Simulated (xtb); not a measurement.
## Geometry relaxation of C3H4FN (part 1 of 3)

- system: C3H4FN
- method: GFN1-xTB, ddCOSMO solvent woctanol (xtb 6.7.1)

The geometry comes from this level: GFN2-xTB.

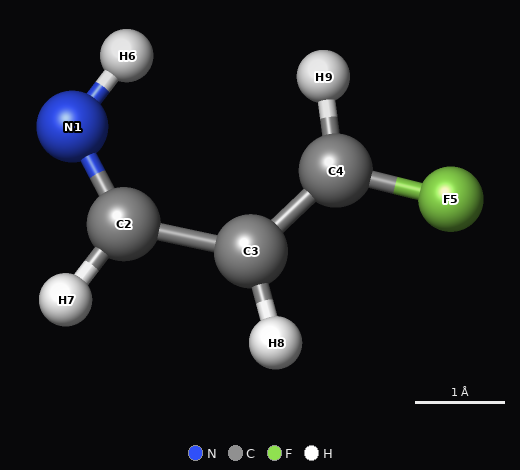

**Figure 1.** The input geometry (ball-and-stick view, seen at a tilt; atoms are numbered from 1 in the order of the input).

Input file (mol.json)
```
{
 "schema_name": "qcschema_molecule",
 "schema_version": 2,
 "symbols": [
  "N",
  "C",
  "C",
  "C",
  "F",
  "H",
  "H",
  "H",
  "H"
 ],
 "geometry": [
  1.57238442,
  2.40361825,
  -2.09914557,
  1.88825214,
  0.22514197,
  -1.19965484,
  0.25634135,
  -1.23667457,
  0.48603756,
  -1.96489943,
  -0.4278151,
  1.32622869,
  -3.3968394,
  -1.82413373,
  2.86382325,
  -0.05480206,
  3.29269659,
  -1.58453536,
  3.62723481,
  -0.71851167,
  -1.74880925,
  0.92417056,
  -3.07794812,
  1.06106232,
  -2.85182349,
  1.36362637,
  0.89499319
 ],
 "molecular_charge": 0,
 "molecular_multiplicity": 1
}
```

File detailed.inp
```
$opt
   maxcycle=500
   maxdispl=0.1
   exact rf
$end
```

Command:
```bash
xtb mol.json --input detailed.inp --gfn1 -o normal --norestart -v --cosmo woctanol > xtb.out 2> xtb.err
```

Log
```
* xtb version 6.7.1
$$$$$$$$$$$$$$$$$$$$$$$$$$$$$$$$$$$$$$$$$$$$$$$$$$$$$$$$$$$$$$$$$$$$$$$$
 CONSTRAINTS & SCANS: DEBUG SECTION
$$$$$$$$$$$$$$$$$$$$$$$$$$$$$$$$$$$$$$$$$$$$$$$$$$$$$$$$$$$$$$$$$$$$$$$$
   ID    Z sym.   atoms
    1    7 N      1
    2    6 C      2-4
    3    9 F      5
    4    1 H      6-9
$$$$$$$$$$$$$$$$$$$$$$$$$$$$$$$$$$$$$$$$$$$$$$$$$$$$$$$$$$$$$$$$$$$$$$$$

           -------------------------------------------------
          |                Calculation Setup                |
           -------------------------------------------------

          program call               : xtb mol.json --input detailed.inp --gfn1 -o normal --norestart -v --cosmo woctanol
          coordinate file            : mol.json
          xtbhome directory          : .
          path for xtb               : [file]
          xcontrol input file        : detailed.inp
          omp threads                :                     1

########################################################################
[WARNING] Please study the warnings concerning your input carefully
-1- prog_main_parseArguments: The use of '--gfn1' is discouraged, please use '--gfn 1' next time
########################################################################

           -------------------------------------------------
          |                 G F N 1 - x T B                 |
           -------------------------------------------------

      * Hamiltonian:
        H0-scaling (s, p, d)           1.850000    2.250000    2.000000
        zeta-weighting                 0.000000
      * Dispersion:
        s8                             2.400000
        a1                             0.630000
        a2                             5.000000
        s9                             0.000000
      * Repulsion:
        kExp                           1.500000
        rExp                           1.000000
      * Coulomb:
        alpha                          2.000000
        third order                    atomic
        anisotropic                    false
      * Halogen bond correction:
        rad-scale                      1.300000
        damping                        0.440000

      * Solvation model:               COSMO
        Solvent                        woctanol
        Parameter file                 internal GFN1-xTB/ALPB+COSMO
        Dielectric constant                9.8629E+00
        Reference state                gsolv [1 M gas/solution]
        Free energy shift                  0.0000E+00 Eh       0.0000E+00 kcal/mol
        Temperature                        2.9815E+02 K
        Density                            8.3000E-01 kg/L
        Solvent mass                       1.3023E+02 g/mol
        vdW Radii scaling                  1.0000E+00
        Surface tension                    1.0000E-05 Eh       1.5569E+01 dyn/cm
        Grid points                               230 per atom

          ...................................................
          :                      SETUP                      :
          :.................................................:
          :  # basis functions                  28          :
          :  # atomic orbitals                  28          :
          :  # shells                           18          :
          :  # electrons                        28          :
          :  # halogen bonds                     0          :
          :  max. iterations                   250          :
          :  Hamiltonian                  GFN1-xTB          :
          :  restarted?                      false          :
          :  GBSA solvation                   true          :
          :  PC potential                    false          :
          :  electronic temp.          300.0000000     K    :
          :  accuracy                    1.0000000          :
          :  -> integral cutoff          0.2500000E+02      :
          :  -> integral neglect         0.1000000E-07      :
          :  -> SCF convergence          0.1000000E-05 Eh   :
          :  -> wf. convergence          0.2000000E-04 e    :
          :  Broyden damping             0.4000000          :
          :  net charge                          0          :
          :  unpaired electrons                  0          :
          ...................................................

 iter      E             dE          RMSdq      gap      omega  full diag
   1    -16.9428152 -0.169428E+02  0.822E+00    3.90       0.0  T
   2    -16.9761646 -0.333494E-01  0.489E+00    3.36       1.0  T
   3    -16.9726776  0.348699E-02  0.132E+00    3.58       1.0  T
   4    -16.9750206 -0.234297E-02  0.141E-01    3.43       1.0  T
   5    -16.9753890 -0.368452E-03  0.423E-02    3.44       1.0  T
   6    -16.9754552 -0.661745E-04  0.870E-03    3.44       3.8  T
   7    -16.9754984 -0.431407E-04  0.148E-03    3.44      22.6  T
   8    -16.9754978  0.513983E-06  0.492E-04    3.44      67.7  T
   9    -16.9754980 -0.115197E-06  0.332E-04    3.44     100.5  T
  10    -16.9754977  0.303240E-06  0.133E-05    3.44    2497.2  T
  11    -16.9754977 -0.112253E-07  0.660E-06    3.44    5050.2  T

   *** convergence criteria satisfied after 11 iterations ***

         #    Occupation            Energy/Eh            Energy/eV
      -------------------------------------------------------------
         1        2.0000           -0.8752132             -23.8158
       ...           ...                  ...                  ...
         8        2.0000           -0.5757626             -15.6673
         9        2.0000           -0.5493112             -14.9475
        10        2.0000           -0.5299504             -14.4207
        11        2.0000           -0.5053346             -13.7509
        12        2.0000           -0.4975602             -13.5393
        13        2.0000           -0.4435917             -12.0707
        14        2.0000           -0.4308619             -11.7243 (HOMO)
        15                         -0.3045312              -8.2867 (LUMO)
        16                         -0.1997513              -5.4355
        17                         -0.1292255              -3.5164
        18                         -0.0992115              -2.6997
        19                         -0.0834507              -2.2708
       ...                                ...                  ...
        28                          0.6870220              18.6948
      -------------------------------------------------------------
                  HL-Gap            0.1263307 Eh            3.4376 eV
             Fermi-level           -0.3676966 Eh          -10.0055 eV

 SCC (total)                   0 d,  0 h,  0 min,  0.064 sec
 SCC setup                      ...        0 min,  0.000 sec (  0.760%)
 Dispersion                     ...        0 min,  0.000 sec (  0.047%)
 classical contributions        ...        0 min,  0.000 sec (  0.022%)
 integral evaluation            ...        0 min,  0.001 sec (  1.911%)
 iterations                     ...        0 min,  0.053 sec ( 82.555%)
 molecular gradient             ...        0 min,  0.008 sec ( 11.866%)
 printout                       ...        0 min,  0.002 sec (  2.824%)

         :::::::::::::::::::::::::::::::::::::::::::::::::::::
         ::                     SUMMARY                     ::
         :::::::::::::::::::::::::::::::::::::::::::::::::::::
         :: total energy             -16.787696560670 Eh    ::
         :: total w/o Gsasa/hb       -16.779428657760 Eh    ::
         :: gradient norm              0.019785914199 Eh/a0 ::
         :: HOMO-LUMO gap              3.437632438924 eV    ::
         ::.................................................::
         :: HOMO orbital eigv.       -11.724349136083 eV    ::
         :: LUMO orbital eigv.        -8.286716697160 eV    ::
         ::.................................................::
         :: SCC energy               -16.975497672048 Eh    ::
         :: -> electrostatic           0.037694891820 Eh    ::
         :: -> Gsolv                  -0.013249814773 Eh    ::
         ::    -> Gelec               -0.004981911864 Eh    ::
         ::    -> Gsasa               -0.008267902910 Eh    ::
         ::    -> Ghb                  0.000000000000 Eh    ::
         ::    -> Gshift               0.000000000000 Eh    ::
         :: repulsion energy           0.190310137992 Eh    ::
         :: dispersion energy         -0.002509026614 Eh    ::
         :: halogen bond corr.         0.000000000000 Eh    ::
         :: add. restraining           0.000000000000 Eh    ::
         :: total charge               0.000000000000 e     ::
         ::.................................................::
         :: atomisation energy         2.076558029730 Eh    ::
         :::::::::::::::::::::::::::::::::::::::::::::::::::::

      -----------------------------------------------------------
     |                   =====================                   |
     |                        A N C O P T                        |
     |                   =====================                   |
     |               Approximate Normal Coordinate               |
     |                Rational Function Optimizer                |
      -----------------------------------------------------------
      -----------------------------------------------------------
     |                   =====================                   |
     |                        A N C O P T                        |
     |                   =====================                   |
     |               Approximate Normal Coordinate               |
     |                Rational Function Optimizer                |
      -----------------------------------------------------------

          ...................................................
          :                      SETUP                      :
          :.................................................:
          :   optimization level            normal          :
          :   max. optcycles                   500          :
          :   ANC micro-cycles                  20          :
          :   degrees of freedom                21          :
          :.................................................:
          :   RF solver                   davidson          :
          :   write xtbopt.log                true          :
          :   linear?                        false          :
          :   energy convergence         0.5000000E-05 Eh   :
          :   grad. convergence          0.1000000E-02 Eh/α :
          :   maxmium RF displ.          0.1000000          :
          :   Hlow (freq-cutoff)         0.1000000E-01      :
          :   Hmax (freq-cutoff)         5.0000000          :
          :   S6 in model hess.         20.0000000          :
          ...................................................

generating ANC from exact Hessian ...
Using Lindh-Hessian (1995)
 Shifting diagonal of input Hessian by    3.0911084844557398E-003
 Lowest  eigenvalues of input Hessian
    0.000000    0.000000    0.000000    0.000000    0.000000    0.000000
    0.010000    0.018312    0.020948    0.043681    0.052551    0.075293
    0.095842    0.101770    0.120341    0.208297    0.223964    0.262934
 Highest eigenvalues
    1.034106    1.083592    1.462697    1.659685    2.050468    2.164686

........................................................................
.............................. CYCLE    1 ..............................
........................................................................

 iter      E             dE          RMSdq      gap      omega  full diag
   1    -16.9754977 -0.169755E+02  0.699E-07    3.44       0.0  T
   2    -16.9754977 -0.518732E-09  0.175E-07    3.44  100000.0  T
   3    -16.9754977  0.255085E-09  0.104E-07    3.44  100000.0  T
     SCC iter.                  ...        0 min,  0.008 sec
     gradient                   ...        0 min,  0.006 sec
 * total energy  :   -16.7876966 Eh     change       -0.5242711E-08 Eh
   gradient norm :     0.0197859 Eh/α   predicted     0.0000000E+00 (-100.00%)
   displ. norm   :     0.0915111 α      lambda       -0.8560515E-03
   maximum displ.:     0.0633724 α      in ANC's #3, #6, #9, ...

........................................................................
.............................. CYCLE    2 ..............................
........................................................................

 iter      E             dE          RMSdq      gap      omega  full diag
   1    -16.9717017 -0.169717E+02  0.207E-02    3.42       0.0  T
   2    -16.9717197 -0.179639E-04  0.130E-02    3.42       2.6  T
   3    -16.9717234 -0.368949E-05  0.582E-03    3.42       5.7  T
   4    -16.9717244 -0.107539E-05  0.143E-03    3.42      23.2  T
   5    -16.9717236  0.888974E-06  0.178E-04    3.42     187.1  T
   6    -16.9717235  0.498470E-07  0.397E-05    3.42     839.0  T
     SCC iter.                  ...        0 min,  0.029 sec
     gradient                   ...        0 min,  0.006 sec
 * total energy  :   -16.7882912 Eh     change       -0.5946367E-03 Eh
   gradient norm :     0.0065654 Eh/α   predicted    -0.4316117E-03 ( -27.42%)
   displ. norm   :     0.0988638 α      lambda       -0.3303174E-03
   maximum displ.:     0.0712239 α      in ANC's #3, #6, #9, ...

........................................................................
.............................. CYCLE    3 ..............................
........................................................................

 iter      E             dE          RMSdq      gap      omega  full diag
   1    -16.9703469 -0.169703E+02  0.125E-02    3.42       0.0  T
   2    -16.9703628 -0.159744E-04  0.817E-03    3.42       4.1  T
   3    -16.9703640 -0.112502E-05  0.273E-03    3.42      12.2  T
   4    -16.9703663 -0.230771E-05  0.806E-04    3.42      41.3  T
   5    -16.9703652  0.105020E-05  0.153E-04    3.42     217.5  T
   6    -16.9703650  0.192583E-06  0.440E-05    3.42     757.0  T
   7    -16.9703651 -0.379477E-07  0.959E-06    3.42    3477.3  T
     SCC iter.                  ...        0 min,  0.030 sec
     gradient                   ...        0 min,  0.006 sec
 * total energy  :   -16.7884692 Eh     change       -0.1780084E-03 Eh
   gradient norm :     0.0032280 Eh/α   predicted    -0.1667734E-03 (  -6.31%)
   displ. norm   :     0.0177012 α      lambda       -0.2546299E-04
   maximum displ.:     0.0149647 α      in ANC's #6, #1, #9, ...

........................................................................
.............................. CYCLE    4 ..............................
........................................................................

 iter      E             dE          RMSdq      gap      omega  full diag
   1    -16.9709473 -0.169709E+02  0.245E-03    3.43       0.0  T
   2    -16.9709498 -0.249857E-05  0.135E-03    3.43      24.6  T
   3    -16.9709509 -0.117247E-05  0.607E-04    3.43      54.9  T
   4    -16.9709521 -0.119653E-05  0.236E-04    3.43     141.2  T
   5    -16.9709524 -0.239171E-06  0.357E-05    3.43     933.4  T
   6    -16.9709523  0.122470E-06  0.552E-06    3.43    6037.2  T
     SCC iter.                  ...        0 min,  0.028 sec
     gradient                   ...        0 min,  0.005 sec
 * total energy  :   -16.7884879 Eh     change       -0.1871081E-04 Eh
   gradient norm :     0.0015451 Eh/α   predicted    -0.1273659E-04 ( -31.93%)
   displ. norm   :     0.0288774 α      lambda       -0.1367840E-04
   maximum displ.:     0.0191766 α      in ANC's #6, #1, #3, ...

........................................................................
.............................. CYCLE    5 ..............................
........................................................................
```

The xtb run behind this (9 atoms in its input) took 0.3 s of wall time on one thread of Intel Xeon Platinum 8488C (Sapphire Rapids). The host was shared with other jobs, which can slow a run.
